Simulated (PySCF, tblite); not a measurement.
# C₆H₃O₄−: metal-cation adducts, part 2 of 4

tblite 0.8.0 and PySCF 2.14.0. Atoms count from 0.

## (9) Geometry optimisation with GFN2-xTB

This step treats C₆H₃GaO₄, `O=C([O-])c1cccc(=O)o1.[Ga+]`.

Job settings and geometry (Å):

```
{"job": {"kind": "relax", "xc": "GFN2-xTB", "basis": "xTB"}, "charge": 0, "multiplicity": 1}
O      2.990000     0.944400     0.148800
C      2.470600    -0.163600     0.017400
O      3.000200    -1.288500    -0.077500
C      0.870100    -0.117900     0.038800
C      0.210300     1.051000     0.205500
C     -1.204900     1.053400     0.201000
C     -1.862000    -0.116300     0.078600
C     -1.137600    -1.355300    -0.048100
O     -1.660700    -2.466600    -0.167800
O      0.210700    -1.288300    -0.053600
H      0.790600     1.950600     0.278800
H     -1.743700     1.981300     0.317000
H     -2.951200    -0.182300     0.111400
Ga     4.533100     2.165500     0.058900
```

Log:

```text
step      E/eV     max force
  0    -867.90670    6.152
  1    -868.03776    6.231
  2    -868.23478    1.580
  3    -868.27485    0.604
  4    -868.29218    0.537
  5    -868.30550    0.672
  6    -868.31497    0.414
  7    -868.32060    0.244
  8    -868.32497    0.276
  9    -868.32827    0.226
 10    -868.33095    0.154
 11    -868.33240    0.115
 12    -868.33330    0.117
 13    -868.33401    0.102
 14    -868.33482    0.107
 15    -868.33600    0.124
 16    -868.33762    0.146
 17    -868.33932    0.119
 18    -868.34051    0.072
 19    -868.34107    0.072
 20    -868.34140    0.073
 21    -868.34175    0.054
 22    -868.34207    0.043
 23    -868.34240    0.053
 24    -868.34276    0.048
 25    -868.34319    0.062
 26    -868.34366    0.071
 27    -868.34414    0.072
 28    -868.34472    0.073
 29    -868.34547    0.080
 30    -868.34640    0.081
 31    -868.34730    0.066
 32    -868.34798    0.050
 33    -868.34843    0.047
 34    -868.34871    0.039
 35    -868.34888    0.026
 36    -868.34898    0.025
 37    -868.34906    0.019
 38    -868.34911    0.018
 39    -868.34914    0.013
 40    -868.34916    0.010
```

Relaxation path: (not every step is listed)

```csv
step,energy from step 0 (eV),largest force (eV/Å)
0,0.0000,6.1517
1,-0.1311,6.2314
2,-0.3281,1.5800
3,-0.3682,0.6041
4,-0.3855,0.5372
5,-0.3988,0.6722
6,-0.4083,0.4141
7,-0.4139,0.2438
8,-0.4183,0.2758
10,-0.4243,0.1542
12,-0.4266,0.1168
14,-0.4281,0.1068
16,-0.4309,0.1460
18,-0.4338,0.0724
20,-0.4347,0.0725
22,-0.4354,0.0432
24,-0.4361,0.0481
26,-0.4370,0.0708
28,-0.4380,0.0734
30,-0.4397,0.0814
32,-0.4413,0.0500
34,-0.4420,0.0393
35,-0.4422,0.0258
36,-0.4423,0.0248
37,-0.4424,0.0190
38,-0.4424,0.0181
39,-0.4424,0.0125
40,-0.4425,0.0098
```

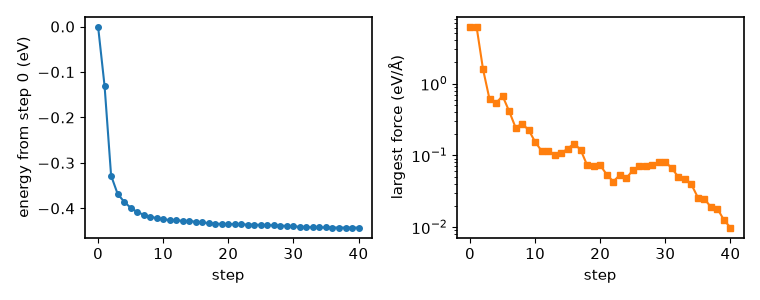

Energy and force, step by step.

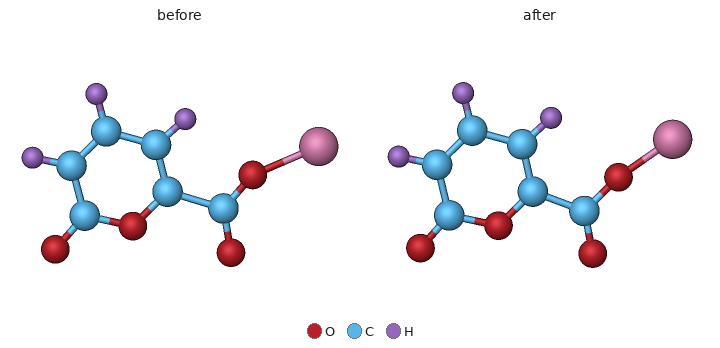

Before and after, at one scale.

Close pairs (by a distance rule), those that changed most:

```csv
bond,before (Å),after (Å),change (Å)
O0–Ga13,1.970,1.812,-0.158
C1–C3,1.601,1.514,-0.087
O0–C1,1.231,1.317,+0.086
C1–O2,1.247,1.200,-0.047
C7–O8,1.234,1.202,-0.032
C7–O9,1.350,1.381,+0.031
C6–H12,1.092,1.078,-0.014
C3–O9,1.347,1.333,-0.013
```

The next job starts from the end point, and lists it.

## (10) Vibrational analysis with GFN2-xTB

Job settings and geometry (Å):

```
{"job": {"kind": "ir", "xc": "GFN2-xTB", "basis": "xTB"}, "charge": 0, "multiplicity": 1}
O      3.058609     0.871479     0.058988
C      2.407616    -0.272282     0.008860
O      2.944013    -1.344185    -0.051260
C      0.900981    -0.126054     0.040380
C      0.262189     1.063492     0.181768
C     -1.157895     1.068053     0.210655
C     -1.829415    -0.098993     0.096167
C     -1.127889    -1.362033    -0.052104
O     -1.641298    -2.444407    -0.154503
O      0.250872    -1.284364    -0.073195
H      0.827788     1.977316     0.272915
H     -1.681321     2.005907     0.324838
H     -2.905706    -0.156975     0.110408
Ga     4.207013     2.270534     0.135444
```

Log:

```text
mode    cm-1     km/mol
  1      12.9      0.07
  2      49.8      0.79
  3      93.6      0.09
  4     144.5      4.79
  5     152.3      1.18
  6     171.2      2.75
  7     212.8     41.50
  8     355.4      8.10
  9     376.8     20.67
 10     441.1     16.09
 11     495.2     11.56
 12     501.8      9.12
 13     568.9     36.68
 14     635.9     13.58
 15     687.5     13.00
 16     736.1     43.59
 17     765.1     16.80
 18     797.1     31.18
 19     865.4      4.82
 20     885.8     57.50
 21     930.3      0.08
 22     969.0      2.30
 23    1039.0      7.91
 24    1098.6     12.98
 25    1146.0     88.01
 26    1163.7     30.85
 27    1198.9    845.89
 28    1304.0     46.16
 29    1369.3      5.34
 30    1520.0     51.66
 31    1626.7     19.78
 32    1748.9    195.02
 33    1764.0    966.46
 34    3079.7     16.76
 35    3094.7     16.66
 36    3118.7      3.45
ZPE 210.067  H(298)-E 239.422  G(298)-E 112.062 kJ/mol  S 427.17 J/(mol K)
```

Hardware: 1 thread of Intel Xeon at 2.70GHz, shared host.

The strongest bands and the atoms that carry them (share of the mass-weighted mode):

```csv
cm⁻¹,km/mol,atoms
736,43.6,"C1 56 %, C3 24 %"
886,57.5,"O9 47 %, C6 21 %"
1146,88.0,"C3 27 %, H10 14 %"
1199,845.9,"C1 53 %, O0 28 %"
1304,46.2,"C3 28 %, H10 20 %, H11 16 %, O9 11 %"
1520,51.7,"C4 30 %, C3 27 %, C5 23 %, C6 16 %"
1749,195.0,"C1 49 %, O2 29 %, C7 13 %"
1764,966.5,"C7 49 %, O8 28 %, C1 13 %"
```

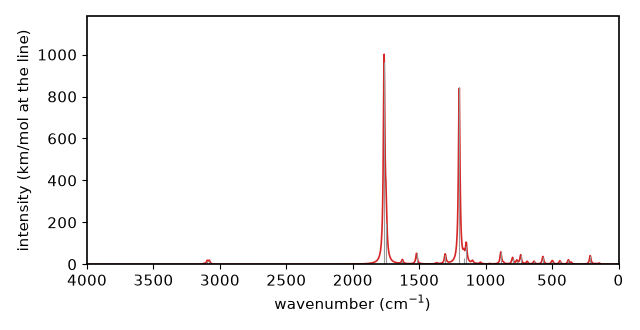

The infrared spectrum from these modes, unscaled. Lines are broadened to a width of 14 cm⁻¹ (Lorentzian).

## (11) Single point (C6H3GaO4): wB97X-D3(BJ)/ma-def2-SVP

Geometry: GFN2-xTB.

Settings changed since step 10:

```diff
@@ -1,2 +1,2 @@
-{"job": {"kind": "ir", "xc": "GFN2-xTB", "basis": "xTB"}, "charge": 0, "multiplicity": 1}
+{"job": {"kind": "sp", "xc": "wB97X", "basis": "ma-def2-SVP", "d3": "d3bj", "grid": 2}, "charge": 0, "multiplicity": 1}
 O      3.058609     0.871479     0.058988
```

Log:

```text
coarse grid: 66632 points
cycle   1  E = -2455.3080274090  dE =  2.192e+00  |g| = 1.386e+00  |ddm| = 9.711e+00
cycle   2  E = -2455.0542629047  dE =  2.538e-01  |g| = 1.901e+00  |ddm| = 1.749e+01
cycle   3  E = -2455.7004056350  dE = -6.461e-01  |g| = 1.756e-01  |ddm| = 1.189e+01
cycle   4  E = -2455.7048842441  dE = -4.479e-03  |g| = 1.076e-01  |ddm| = 6.303e-01
cycle   5  E = -2455.7070693727  dE = -2.185e-03  |g| = 1.558e-02  |ddm| = 4.837e-01
cycle   6  E = -2455.7071672806  dE = -9.791e-05  |g| = 7.844e-03  |ddm| = 1.187e-01
cycle   7  E = -2455.7071922377  dE = -2.496e-05  |g| = 3.166e-03  |ddm| = 6.646e-02
cycle   8  E = -2455.7071974507  dE = -5.213e-06  |g| = 1.737e-03  |ddm| = 4.148e-02
final grid: 141488 points
cycle   9  E = -2455.7071710822  dE = -4.837e-07  |g| = 2.120e-03  |ddm| = 1.218e-02
cycle  10  E = -2455.7071705235  dE =  5.587e-07  |g| = 2.968e-03  |ddm| = 1.192e-02
cycle  11  E = -2455.7071721259  dE = -1.602e-06  |g| = 2.096e-04  |ddm| = 5.954e-03
cycle  12  E = -2455.7071721688  dE = -4.288e-08  |g| = 1.342e-04  |ddm| = 1.604e-03
cycle  13  E = -2455.7071721893  dE = -2.052e-08  |g| = 4.424e-05  |ddm| = 2.175e-03
cycle  14  E = -2455.7071721898  dE = -4.411e-10  |g| = 7.877e-06  |ddm| = 1.123e-04
converged SCF energy = -2455.7071721898
```

It took 50 s on 1 thread of Intel Xeon at 2.70GHz, shared host; peak memory 0.83 GiB.

## (12) Optimising the geometry with GFN2-xTB

This step treats C6H3KO4, `O=C([O-])c1cccc(=O)o1.[K+]`.

Job settings and geometry (Å):

```
{"job": {"kind": "relax", "xc": "GFN2-xTB", "basis": "xTB"}, "charge": 0, "multiplicity": 1}
O      2.990000     0.944400     0.148800
C      2.470600    -0.163600     0.017400
O      3.000200    -1.288500    -0.077500
C      0.870100    -0.117900     0.038800
C      0.210300     1.051000     0.205500
C     -1.204900     1.053400     0.201000
C     -1.862000    -0.116300     0.078600
C     -1.137600    -1.355300    -0.048100
O     -1.660700    -2.466600    -0.167800
O      0.210700    -1.288300    -0.053600
H      0.790600     1.950600     0.278800
H     -1.743700     1.981300     0.317000
H     -2.951200    -0.182300     0.111400
K      5.201700     2.689900     0.021700
```

Log:

```text
step      E/eV     max force
  0    -839.67524    2.655
  1    -839.69902    3.362
  2    -839.78990    0.639
  3    -839.80232    0.642
  4    -839.85064    0.749
  5    -839.89080    0.855
  6    -839.96030    0.938
  7    -840.05077    1.123
  8    -840.13790    1.074
  9    -840.23163    0.896
 10    -840.29985    0.551
 11    -840.32411    0.411
 12    -840.34013    0.352
 13    -840.35204    0.430
 14    -840.36983    0.457
 15    -840.39039    0.516
 16    -840.41797    0.591
 17    -840.46440    0.853
 18    -840.51576    1.142
 19    -840.59390    0.985
 20    -840.66958    0.809
 21    -840.70773    0.596
 22    -840.73751    0.431
 23    -840.75471    0.445
 24    -840.77330    0.302
 25    -840.78646    0.426
 26    -840.80635    0.457
 27    -840.82660    0.541
 28    -840.84894    0.440
 29    -840.86973    0.438
 30    -840.88914    0.347
 31    -840.90276    0.297
 32    -840.90831    0.174
 33    -840.91054    0.128
 34    -840.91219    0.097
 35    -840.91356    0.072
 36    -840.91437    0.055
 37    -840.91470    0.031
 38    -840.91484    0.026
 39    -840.91490    0.021
 40    -840.91494    0.015
 41    -840.91496    0.014
 42    -840.91499    0.013
 43    -840.91503    0.017
 44    -840.91507    0.014
 45    -840.91510    0.017
 46    -840.91514    0.016
 47    -840.91519    0.018
 48    -840.91523    0.017
 49    -840.91527    0.015
 50    -840.91530    0.015
 51    -840.91533    0.013
 52    -840.91536    0.011
 53    -840.91537    0.006
```

Along the way: (not every step is listed)

```csv
step,energy from step 0 (eV),largest force (eV/Å)
0,0.0000,2.6547
1,-0.0238,3.3625
2,-0.1147,0.6395
3,-0.1271,0.6416
4,-0.1754,0.7491
5,-0.2156,0.8547
6,-0.2851,0.9375
7,-0.3755,1.1233
8,-0.4627,1.0743
12,-0.6649,0.3517
16,-0.7427,0.5910
20,-0.9943,0.8095
24,-1.0981,0.3019
28,-1.1737,0.4396
32,-1.2331,0.1738
36,-1.2391,0.0552
40,-1.2397,0.0145
44,-1.2398,0.0145
48,-1.2400,0.0171
49,-1.2400,0.0152
50,-1.2401,0.0147
51,-1.2401,0.0135
52,-1.2401,0.0110
53,-1.2401,0.0065
```

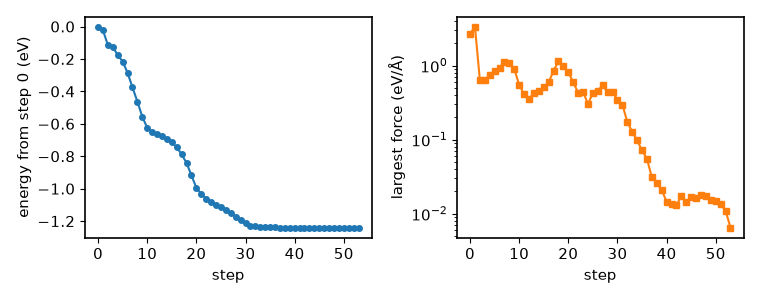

Energy and largest force along the relaxation.

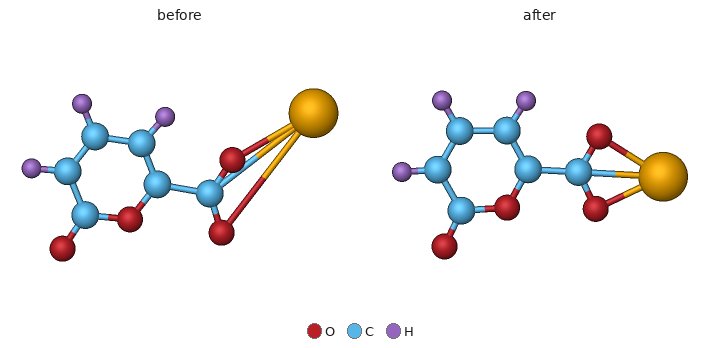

The geometry before (left) and after (right).

Close pairs (by a distance rule), those that changed most:

```csv
bond,before (Å),after (Å),change (Å)
O2–K13,4.548,2.246,-2.302
C1–K13,3.950,2.554,-1.396
O0–K13,2.820,2.292,-0.528
C1–C3,1.601,1.519,-0.083
C7–O9,1.350,1.380,+0.030
C7–O8,1.234,1.206,-0.029
C3–O9,1.347,1.330,-0.017
O0–C1,1.231,1.247,+0.016
```

The final coordinates are the input of the step that follows.

## (13) Harmonic vibrations with GFN2-xTB

Job settings and geometry (Å):

```
{"job": {"kind": "ir", "xc": "GFN2-xTB", "basis": "xTB"}, "charge": 0, "multiplicity": 1}
O      2.866405     1.481009     0.111792
C      2.410081     0.323205     0.034957
O      3.089704    -0.707983    -0.062245
C      0.897970     0.185201     0.063160
C      0.085403     1.260653     0.207237
C     -1.315514     1.042973     0.223705
C     -1.794496    -0.215570     0.095840
C     -0.903547    -1.348057    -0.057127
O     -1.240069    -2.499292    -0.178752
O      0.445619    -1.058707    -0.061961
H      0.520402     2.239133     0.303802
H     -1.982588     1.885257     0.337662
H     -2.848447    -0.441828     0.099474
K      4.953265     0.545802    -0.045393
```

Log:

```text
mode    cm-1     km/mol
  1      18.0      0.78
  2      48.3     26.54
  3      81.6     10.65
  4     136.9     16.79
  5     156.1      0.86
  6     174.3     12.52
  7     211.4      7.42
  8     357.5     12.22
  9     377.7      4.41
 10     419.4      3.91
 11     488.3      1.21
 12     498.8     18.36
 13     554.8      5.65
 14     641.3     11.58
 15     690.1     17.13
 16     735.2     57.99
 17     773.8     14.69
 18     802.8     38.29
 19     871.5      0.66
 20     883.6     84.11
 21     929.9      0.03
 22     969.8      5.12
 23    1040.7     10.24
 24    1087.1     14.51
 25    1148.5     51.86
 26    1162.9      0.44
 27    1304.8     36.71
 28    1343.0    200.84
 29    1374.8     14.59
 30    1521.0    135.72
 31    1627.4     16.37
 32    1683.0    476.41
 33    1750.4    811.99
 34    3074.8     26.10
 35    3116.7      8.60
 36    3143.5      0.64
ZPE 210.541  H(298)-E 239.992  G(298)-E 114.178 kJ/mol  S 421.98 J/(mol K)
```

Hardware: 1 thread of Intel Xeon at 2.70GHz, shared host.

Which atoms move in the most intense modes:

```csv
cm⁻¹,km/mol,atoms
735,58.0,"C1 58 %, C3 24 %"
803,38.3,"H10 27 %, H12 23 %, H11 14 %, C7 14 %"
884,84.1,"O9 47 %, C6 21 %"
1148,51.9,"C3 27 %, H12 18 %, C7 13 %, H10 12 %"
1343,200.8,"C1 46 %, O0 28 %, O2 24 %"
1521,135.7,"C4 29 %, C5 25 %, C3 24 %, C6 17 %"
1683,476.4,"C1 68 %, O2 18 %, O0 14 %"
1750,812.0,"C7 62 %, O8 34 %"
```

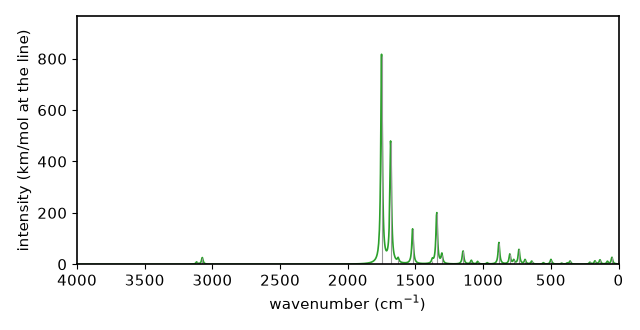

The infrared spectrum from these modes, unscaled. Lines are broadened to a width of 14 cm⁻¹ (Lorentzian).

## (14) Single point (C6H3KO4): wB97X-D3(BJ)/ma-def2-SVP

Geometry: GFN2-xTB.

Settings changed since step 13:

```diff
@@ -1,2 +1,2 @@
-{"job": {"kind": "ir", "xc": "GFN2-xTB", "basis": "xTB"}, "charge": 0, "multiplicity": 1}
+{"job": {"kind": "sp", "xc": "wB97X", "basis": "ma-def2-SVP", "d3": "d3bj", "grid": 2}, "charge": 0, "multiplicity": 1}
 O      2.866405     1.481009     0.111792
```

Log:

```text
coarse grid: 15136 points
cycle   1  E = -1130.5275445292  dE =  2.719e+00  |g| = 1.397e+00  |ddm| = 8.162e+00
cycle   2  E = -1130.3237826445  dE =  2.038e-01  |g| = 1.828e+00  |ddm| = 1.469e+01
cycle   3  E = -1130.9229182934  dE = -5.991e-01  |g| = 1.705e-01  |ddm| = 9.710e+00
cycle   4  E = -1130.9272192395  dE = -4.301e-03  |g| = 1.008e-01  |ddm| = 6.868e-01
cycle   5  E = -1130.9291651380  dE = -1.946e-03  |g| = 1.417e-02  |ddm| = 4.283e-01
cycle   6  E = -1130.9292399055  dE = -7.477e-05  |g| = 6.153e-03  |ddm| = 9.540e-02
cycle   7  E = -1130.9292566160  dE = -1.671e-05  |g| = 2.419e-03  |ddm| = 5.126e-02
cycle   8  E = -1130.9292599374  dE = -3.321e-06  |g| = 1.421e-03  |ddm| = 3.156e-02
final grid: 140880 points
cycle   9  E = -1131.0264824559  dE = -4.909e-05  |g| = 9.022e-03  |ddm| = 1.425e-01
cycle  10  E = -1131.0264789383  dE =  3.518e-06  |g| = 1.034e-02  |ddm| = 5.361e-02
cycle  11  E = -1131.0264975872  dE = -1.865e-05  |g| = 5.630e-04  |ddm| = 3.791e-02
cycle  12  E = -1131.0264976410  dE = -5.383e-08  |g| = 4.724e-04  |ddm| = 2.773e-03
cycle  13  E = -1131.0264976876  dE = -4.660e-08  |g| = 9.202e-05  |ddm| = 2.392e-03
cycle  14  E = -1131.0264976913  dE = -3.698e-09  |g| = 3.711e-05  |ddm| = 4.007e-04
converged SCF energy = -1131.0264976913
```

It took 37 s on 1 thread of Intel Xeon at 2.70GHz, shared host; peak memory 0.87 GiB.

## (15) Single point (K+): wB97X-D3(BJ)/ma-def2-SVP

Geometry: atom.

Job settings and geometry (Å):

```
{"job": {"kind": "sp", "xc": "wB97X", "basis": "ma-def2-SVP", "d3": "d3bj", "grid": 2}, "charge": 1, "multiplicity": 1}
K      0.000000     0.000000     0.000000
```

Log:

```text
coarse grid: 2416 points
cycle   1  E = -599.6768189618  dE =  8.630e-02  |g| = 2.303e-02  |ddm| = 1.137e+00
cycle   2  E = -599.6770998403  dE = -2.809e-04  |g| = 2.608e-03  |ddm| = 5.014e-02
cycle   3  E = -599.6771034586  dE = -3.618e-06  |g| = 1.066e-04  |ddm| = 5.733e-03
final grid: 12680 points
cycle   4  E = -599.6702136332  dE = -1.735e-08  |g| = 1.723e-05  |ddm| = 2.944e-04
cycle   5  E = -599.6702136333  dE = -1.561e-10  |g| = 2.301e-06  |ddm| = 3.288e-05
converged SCF energy = -599.6702136333
```

It took 0.14 s on 1 thread of Intel Xeon at 2.70GHz, shared host.

[end of part 2 of 4]
